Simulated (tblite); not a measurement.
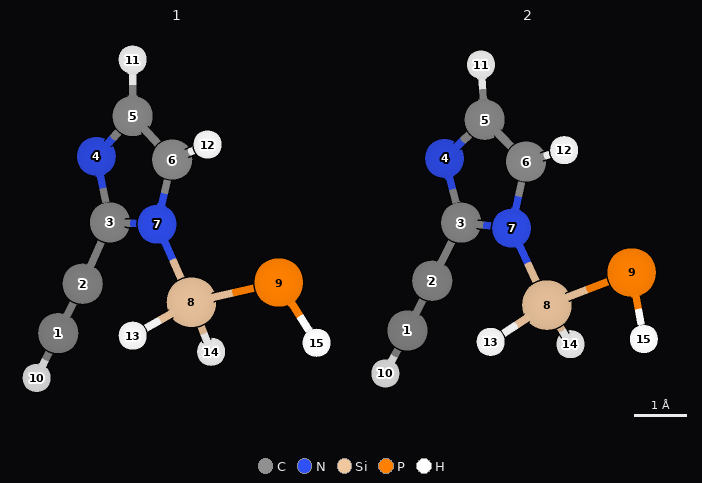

Two geometries of C5H6N2PSi (multiplicity 2), drawn at one scale. One is the start of a relaxation, the other its converged end. Style: ball-and-stick. Shown from a free direction.

Method: GFN2-xTB geometry optimisation, gas phase in tblite. 

### Which of the two is the end point?

Structure 2 is the relaxed one. The atom that moves furthest after the best rigid fit is H15 (0.50 Å). By element the largest moves are H 0.50 Å, P 0.20 Å, Si 0.13 Å, C 0.10 Å, N 0.10 Å. Some distances before and after: Si8–P9 2.151 → 2.218 Å, C2–C3 1.457 → 1.403 Å, N7–Si8 1.788 → 1.752 Å, C1–H10 1.080 → 1.049 Å. Bond angles that change, for instance: Si8–P9–H15 112.6° → 93.6°, N7–Si8–P9 111.6° → 105.2°, N4–C5–H11 126.9° → 120.8°. Groups turn about Si8–P9 by about 25°. After 86 geometry steps the energy has fallen by 54.4 kJ/mol.

Timing: the GFN2-xTB geometry optimisation behind this (15 atoms in its input) took 0.74 s of wall time on one thread of Arm Neoverse V1, with a peak memory of 0.18 GiB. The host was shared with other jobs.
